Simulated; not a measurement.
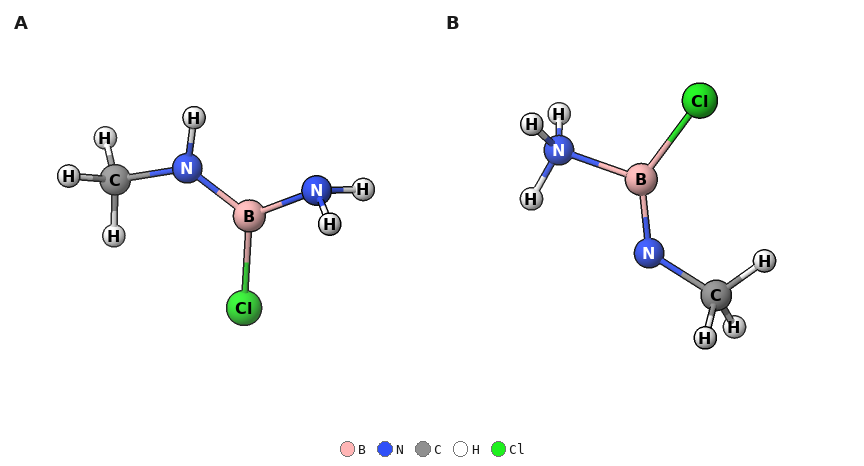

2 stationary structures of one formula. Geometries: PBE0-D4/def2-TZVP. Electronic energies: CCSD(T)/CBS (MP2 limit from def2-TZVPP and def2-QZVPP plus CCSD(T) − MP2), without zero-point energy. Each is one conformer, not always the lowest.

### Which is lowest in energy, and by how much?

A is lowest (a saddle point of order 1); B lies 144.9 kJ/mol above it (a minimum).

Give E(B) − E(A) in kJ/mol at these levels too: BHLYP-D4/def2-TZVPP; ωB97M-V/def2-SVP; B3LYP-D4/6-31G; RHF-CCSD(T) (frozen core)/def2-TZVPP; PBE0-D4/def2-SVP; SPW92 (LDA)/def2-SVP; r2SCAN-D4/def2-TZVPP; RHF-MP2 (frozen core)/def2-QZVPP.

```
                               level  E(B) − E(A) (kJ/mol)
                 BHLYP-D4/def2-TZVPP                +157.4
                    ωB97M-V/def2-SVP                +153.5
                      B3LYP-D4/6-31G                +137.4
RHF-CCSD(T) (frozen core)/def2-TZVPP                +144.9
                    PBE0-D4/def2-SVP                +151.1
                SPW92 (LDA)/def2-SVP                +143.3
                r2SCAN-D4/def2-TZVPP                +143.7
    RHF-MP2 (frozen core)/def2-QZVPP                +142.1
```

Cost: 16 of the runs behind this (inputs of 11 atoms) needed 0.97 s to 2.9 min of wall time each (median 5 s), on 4 threads of Intel Xeon at 2.5 GHz. Of these: B3LYP-D4/6-31G (2 runs), 1.5 s each; CCSD(T)/def2-TZVPP (2 runs), 2.8 to 2.9 min each. The times give a sense of scale, and aren't a controlled comparison. The hosts were shared, so the times are rough. The program was a development build.
